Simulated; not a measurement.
**AlF₃H₂O: density, localisation and related maps**

The calculation's input:

```
crystal:
  periodic: [false, false, false]
  atoms:
    - { symbol: Al, position_ang: [0.07631, 0.455571, -0.492156] }
    - { symbol: O, position_ang: [-0.052753, 0.004673, 2.425993] }
    - { symbol: H, position_ang: [-0.980372, -0.13312, 2.652673] }
    - { symbol: F, position_ang: [1.477427, -0.12911, -1.122173] }
    - { symbol: F, position_ang: [-1.376353, -0.206233, -0.892149] }
    - { symbol: F, position_ang: [0.089455, 1.88787, 0.376073] }
    - { symbol: H, position_ang: [0.005284, 0.978848, 2.29254] }
basis:
  gaussian: { orbitals: def2-SVP }
hamiltonian:
  xc: pbe0
  dispersion: d4
relax:
  f_tol: 0.03
  max_steps: 50
output:
  orbitals: {}
```

Command:

```sh
dft run input.yaml --threads 2 --pin off --max-ram 3072MiB --backend cpu --events-out ev --progress --plain --runs-dir out
```

The fields are those of the run's last geometry, not of the input's.

These are results of RKS PBE0-D4/def2-SVP, not measurements.

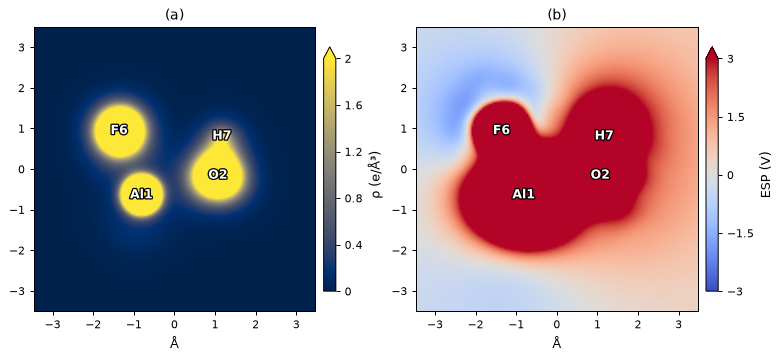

Figure 1. (a) electron density; (b) electrostatic potential on the plane of atoms O2, Al1 and F6.

Question: What do the fields say about this system?

Answer: Atoms in the plane: Al, O, F and H.
Al–F (1.67 Å): ρ at the midpoint is about 0.8 e/Å³.
Al–O (1.95 Å): ρ is about 0.46 e/Å³ halfway.
O–H (0.97 Å): ρ at the midpoint is about 3.7 e/Å³.
In this plane, outside the dense part of the molecule, the potential is most negative (−1.8 V) near F6.

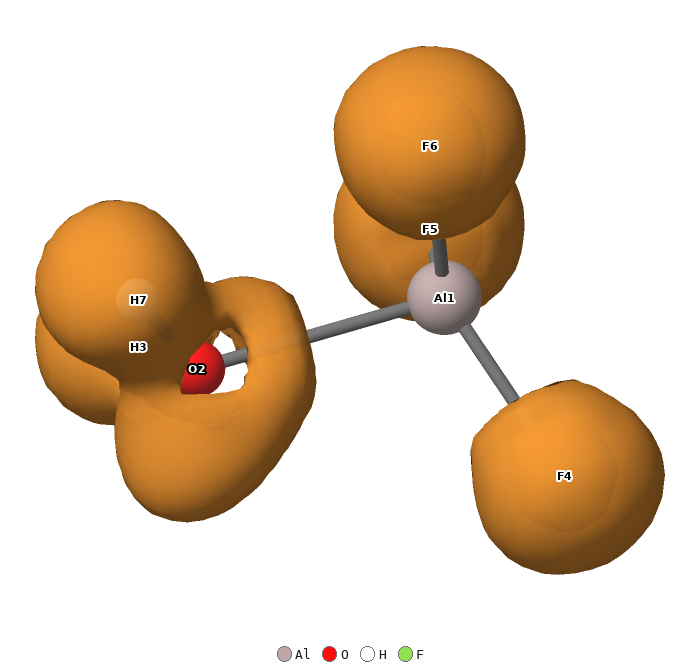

Figure 2. Isosurface of the ELF at 0.8 (orange), seen from one side. Only the valence region is drawn (cores and ρ < 0.01 e/Å³ removed).

Question: What do the ELF domains correspond to?

Answer: The surface consists of three regions wrapped around F (the valence shell of each) and one joined region spread over several atoms (H, O), in which their bonds and any lone pairs are merged. Profiles from the grid: Al–F (1.66 Å): the ELF peaks at about 0.85 in the valence shell of F, 0.6 Å from its nucleus, and is about 0.30 at the midpoint. Al–O (1.95 Å): the ELF peaks at about 0.95 in the valence shell of O, 0.7 Å from its nucleus, and is about 0.45 at the midpoint.

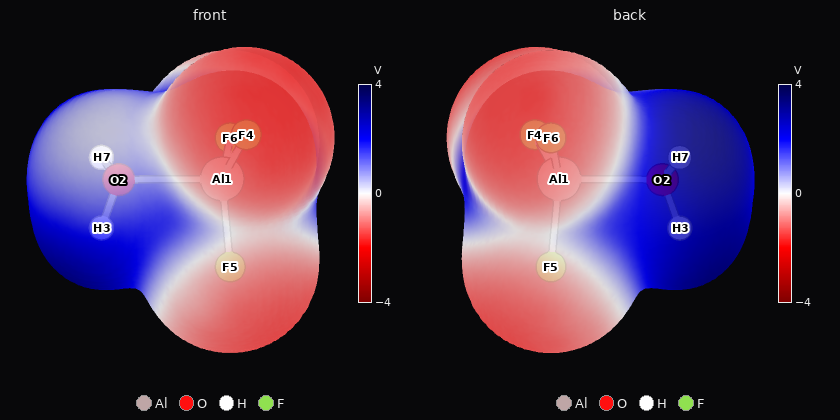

Figure 3. The electrostatic potential painted on the density surface at 0.001 e/bohr³, seen from the front and from behind; the colour scale runs from red (negative) to blue (positive).

Question: Where is the surface potential most negative and most positive?

Answer: The most negative region (about −1.5 V) lies over F4, the most positive (about +3.4 V) over H3 and H7.

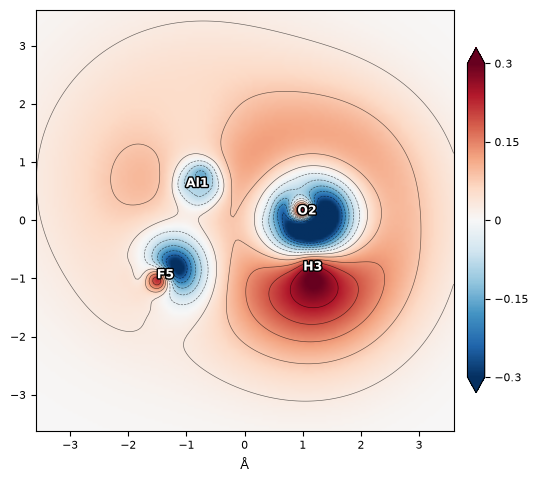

Figure 4. One frontier orbital on the plane of atoms Al1, O2 and H3 (values in Å⁻³ᐟ²; the overall sign is arbitrary).

Question: Which orbital is it: HOMO or LUMO?

Answer: The LUMO, at −0.44 eV. It lies mainly on H3 (about 25 %), H7 (about 25 %), Al1 (about 25 %) and O2 (about 20 %).

Run time: the PBE0-D4/def2-SVP relaxation behind this (7 atoms in its input) took 7.1 s of wall time on 2 threads of AMD EPYC 9R45 (Zen 5), with a peak memory of 0.18 GiB. The host was shared, and the program was a development build.
